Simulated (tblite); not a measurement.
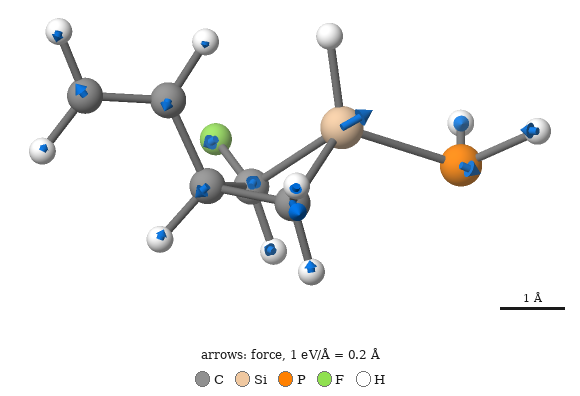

Starting geometry of C5H10FPSi with the computed forces as blue arrows. A ball-and-stick model, seen at a tilt.

Method: GFN2-xTB geometry optimisation, gas phase (tblite 0.8.0). 

Is this structure relaxed? If not, where do the atoms go?

Answer. It isn't relaxed: the largest force vector, on a C atom, is 4.58 eV/Å. The final displacements have little in common with the starting forces (cosine between the two patterns 0.22). The energy falls by 1.578 eV in 97 geometry steps. An H atom moves most after the best rigid fit: 0.79 Å. Largest moves by element: H 0.79 Å, P 0.60 Å, F 0.59 Å, C 0.41 Å, Si 0.32 Å. Among the contacts that change: C–Si 2.860 → 3.350 Å, C–Si 1.827 → 1.916 Å, H–P 1.467 → 1.385 Å, C–Si 1.875 → 1.931 Å. Among the angles between lasting bonds that change: Si–P–H 112.7° → 94.3°, Si–P–H 106.5° → 94.4°, H–P–H 104.3° → 92.6°. Among other motions, torsion angles change about C–C by about 25°, C–Si by about 25°, C–C by about 25°.

Run time: the GFN2-xTB geometry optimisation behind this (18 atoms in its input) needed 0.89 s on one thread of Arm Neoverse V1, with a peak memory of 0.18 GiB. The host was shared with other jobs.
